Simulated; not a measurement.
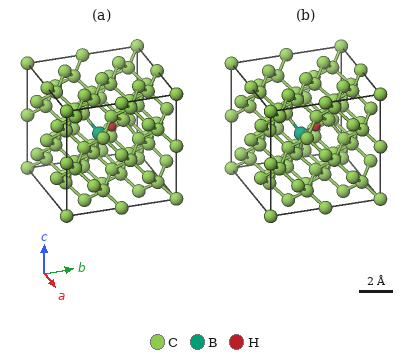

The structure of a defect cell of composition C$_{63}$BH (cell charge −1) before (left) and after (right) a relaxation, at one scale.

Style: ball-and-stick. Shown: the cell of the calculation, from a free direction.

Theory: DFT, PBEsol, PAW, plane waves. Set-up: plane-wave cutoff 420 eV; k-point mesh 1 × 1 × 1; mesh shifted by (0.25, 0.25, 0.25); collinear spin; atoms relaxed in a fixed cell; force threshold 0.03 eV/Å; at most 80 steps.

Q: What changed between the two?

A: The atom that moves furthest is the B atom (0.15 Å along [−2 −3 −1]). By element the largest moves are B 0.15 Å, C 0.09 Å, H 0.02 Å. The cell doesn't change. Some distances before and after: B–H 1.057 → 1.187 Å, B–C 1.429 → 1.519 Å, C–H 1.012 → 1.101 Å, C–C 1.467 → 1.549 Å. Among the angles between lasting bonds that change: C–C–B 100.8° → 95.2°, C–B–H 102.0° → 96.7°, C–C–C 114.1° → 109.3°. Over 4 geometry steps the energy falls by 2.679 eV per cell of the calculation. The largest force component goes from 5.2 to 0.026 eV/Å.

Limits of the set-up: the periodic images lie only 7.1 Å apart, so the values are limited by the cell's size; the cell is charged, on a uniform background, and energies carry no finite-size correction.

Run time: a run of the PBEsol relaxation behind this (65 atoms in its input) took 20 s of wall time on 7 threads of Arm Neoverse V2. Launch command: `dft run in.yaml --threads 7 --pin off --max-ram 13300MiB --runs-dir r --events-out ev --progress --plain`. The host was shared, so the time is rough. The program was a development build.
